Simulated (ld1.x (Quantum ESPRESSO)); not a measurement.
# Pseudopotential generation for zinc: TM, PBE

Task: generate the file, and judge it by its errors in other configurations, its logarithmic derivatives, its ghosts and its cutoff.

The numbers are computed with ld1.x (Quantum ESPRESSO) 7.5 (PBE, scalar-relativistic, spin-unpolarised reference atom).

## Step 1: The design

Typed settings, in words:

| Quantity | Value |
| --- | --- |
| element | zinc (Zn, Z = 30) |
| type | norm-conserving Troullier–Martins (Kleinman–Bylander form) |
| frozen core | [Ne] |
| valence charge | 20 |
| reference configuration | 3s2 3p6 3d10 4s1 4p0 (charge +1) |
| partial waves | 3s (bound): rc 1.00 bohr; 3p (bound): rc 1.05 bohr; 3d (bound): rc 0.70 bohr |
| occupied shells without a wave | 4s |
| local potential | all-electron potential smoothed inside 0.70 bohr (lloc = -1) |
| core correction | Bessel-smoothed model core, default radius (core density twice the valence density) |

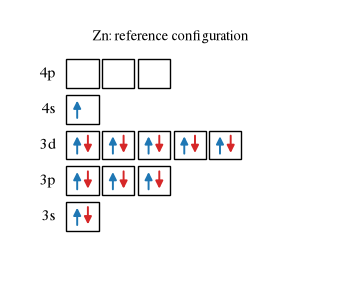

The outer shells as boxes. The arrows follow Hund's rule for the drawing; the calculation itself is spin-unpolarised.

The nodes and maxima of the atom's own shells, from an earlier all-electron run, set the scale for the radii.

All-electron outer shells of the reference configuration (PBE, scalar-relativistic, ld1.x):

```
shell  level (eV)  outermost node (bohr)  outermost maximum (bohr)
   2s    -1167.84                   0.07                      0.19
   2p    -1013.55                      –                      0.15
   3s     -138.90                   0.28                      0.59
   3p      -93.08                   0.25                      0.59
   3d      -19.76                      –                      0.57
   4s      -14.00                   0.84                      1.99
   4p       -7.78                   0.91                      2.55
```

## Step 2: Generation

Input file Zn.in:

```
 &input
   title='Zn', zed=30., rel=1, dft='PBE', iswitch=3,
   config='[Ar] 3d10 4s1 4p0',
   nld=3, rlderiv=1.15, eminld=-12.0, emaxld=5.0, deld=0.04
 /
 &inputp
   pseudotype=2, tm=.true., lloc=-1, rcloc=0.70,
   nlcc=.true., new_core_ps=.true.,
   file_pseudopw='Zn.UPF', file_wfcaegen='ae.wfc', file_wfcncgen='nc.wfc', file_beta='beta', file_chi='chi'
 /
3
3S  1  0   2.00   0.00  1.00  1.00  0.0
3P  2  1   6.00   0.00  1.05  1.05  0.0
3D  3  2  10.00   0.00  0.70  0.70  0.0
 &test
   configts(1)='3s2 3p6 3d10 4s1 4p0'
 /
```

Command:

```console
$ ld1.x < Zn.in > Zn.out
```

Output in Zn.out (without the banner and most projector matrices):

```text
     Program LD1 v.7.5
     --------------------------- All-electron run ----------------------------

     Zn
     scalar relativistic calculation

     atomic number is 30.00
     dft =PBE   lsd =0 sic =0 latt =0  beta=0.20 tr2=1.0E-14
     Exchange-correlation= PBE
                           (   1   4   3   4   0   0   0)
     mesh =1201 r(mesh) =  99.36527 a.u. xmin = -7.00 dx = 0.01250
     1 Ry =  13.60569312 eV, c = 137.03599908

     n l     nl                  e(Ry)          e(Ha)          e(eV)
     1 0     1S 1( 2.00)      -700.8427      -350.4213     -9535.4506
     2 0     2S 1( 2.00)       -85.8347       -42.9173     -1167.8400
     2 1     2P 1( 6.00)       -74.4948       -37.2474     -1013.5532
     3 0     3S 1( 2.00)       -10.2090        -5.1045      -138.8999
     3 1     3P 1( 6.00)        -6.8416        -3.4208       -93.0845
     3 2     3D 1(10.00)        -1.4523        -0.7262       -19.7601
     4 0     4S 1( 1.00)        -1.0288        -0.5144       -13.9976
     4 1     4P 1( 0.00)        -0.5716        -0.2858        -7.7776

     final scf error:  7.7E-15 reached in  33 iterations

     Etot =   -3591.314101 Ry,   -1795.657050 Ha,  -48862.317563 eV

     Ekin =    3648.525534 Ry,    1824.262767 Ha,   49640.718766 eV
     Encl =   -8633.944473 Ry,   -4316.972237 Ha, -117470.798947 eV
     Eh   =    1536.713277 Ry,     768.356639 Ha,   20908.049269 eV
     Exc  =    -142.608439 Ry,     -71.304219 Ha,   -1940.286651 eV

     normalization and overlap integrals

     s(1S/1S) =  1.000000  <r> =   0.0503  <r2> =    0.0034  r(max) =   0.0329
     s(2S/2S) =  1.000000  <r> =   0.2262  <r2> =    0.0604  r(max) =   0.1894
     s(2P/2P) =  1.000000  <r> =   0.1983  <r2> =    0.0482  r(max) =   0.1513
     s(3S/3S) =  1.000000  <r> =   0.6813  <r2> =    0.5366  r(max) =   0.5908
     s(3P/3P) =  1.000000  <r> =   0.7137  <r2> =    0.6021  r(max) =   0.5908
     s(3D/3D) =  1.000000  <r> =   0.8969  <r2> =    1.0766  r(max) =   0.5691
     s(4S/4S) =  1.000000  <r> =   2.4011  <r2> =    6.6447  r(max) =   1.9864
     s(4P/4P) =  1.000000  <r> =   3.1548  <r2> =   11.5875  r(max) =   2.5505

     ------------------------ End of All-electron run ------------------------

     --------------------- Generating NC pseudopotential ---------------------

      Generating local potential from pseudized AE potential:
      Matching radius rcloc =   0.7000

      Local pseudo, rcloc= 0.704 Estimated cut-off energy=    49.57 Ry

      Computing core charge for nlcc:

       r > 0.31 : true rho core
      Core charge pseudized with two Bessel functions
      Integrated core pseudo-charge :   8.67

      Wfc   3S  rcut= 0.999  Using Troullier-Martins method

      Wfc   3P  rcut= 1.050  Using Troullier-Martins method

      Wfc   3D  rcut= 0.704  Using Troullier-Martins method

     ------------------- End of pseudopotential generation -------------------

     [... the all-electron block is printed once more ...]


     Computing logarithmic derivative in   1.15324
     Computing logarithmic derivative in   1.15324
     Computing the partial wave expansion
     R is outside the sphere for l=    0 j= 0.00
     R is outside the sphere for l=    1 j= 0.00
     R is outside the sphere for l=    2 j= 0.00

     ---------------------- Testing the pseudopotential ----------------------

     Zn
     scalar relativistic calculation

     atomic number is 30.00   valence charge is 20.00
     dft =PBE   lsd =0 sic =0 latt =0  beta=0.20 tr2=1.0E-14
     mesh =1201 r(mesh) =  99.36527 xmin = -7.00 dx = 0.01250

     n l     nl             e AE (Ry)        e PS (Ry)    De AE-PS (Ry)
     1 0     3S   1( 2.00)      -10.20896      -10.20897        0.00001
     2 1     3P   1( 6.00)       -6.84159       -6.84161        0.00003
     3 2     3D   1(10.00)       -1.45234       -1.45222       -0.00012
     2 0     4S   1( 1.00)       -1.02881       -1.07608        0.04727  !
     3 1     4P   1( 0.00)       -0.57164       -0.57343        0.00179

     eps = 7.6E-15  iter = 14

     Etot =   -3591.314101 Ry,   -1795.657050 Ha,  -48862.317563 eV
     Etotps =  -504.189528 Ry,    -252.094764 Ha,   -6859.847992 eV

     Ekin =     288.235929 Ry,     144.117965 Ha,    3921.649603 eV
     Encl =   -1090.530775 Ry,    -545.265388 Ha,  -14837.427072 eV
     Ehrt =     389.570649 Ry,     194.785325 Ha,    5300.378702 eV
     Ecxc =     -94.584035 Ry,     -47.292017 Ha,   -1286.881351 eV
     (Ecc =     -48.901703 Ry,     -24.450851 Ha,    -665.341560 eV)
     Epseu=       3.118704 Ry,       1.559352 Ha,      42.432126 eV

     ---------------------- End of pseudopotential test ----------------------
```

It took 1.6 s on 1 thread of Neoverse-V1, shared host. This counts the later configuration tests of the new file too.

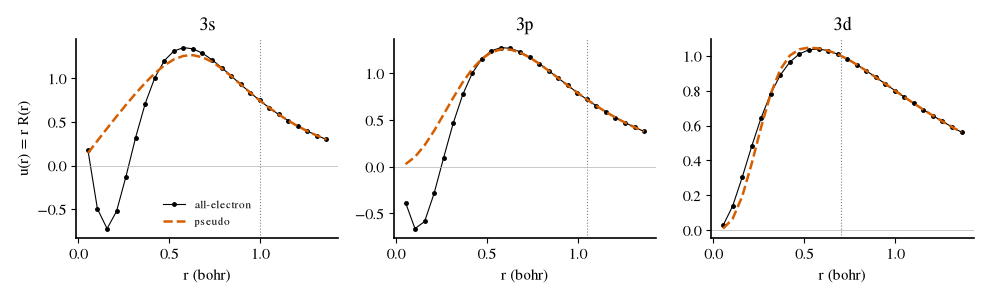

All-electron and pseudo partial waves (3s, 3p, 3d), with the matching radii dotted. The curves join 26 sampled radii, too few to resolve the innermost nodes.

(Part 1 of 2 ends here.)
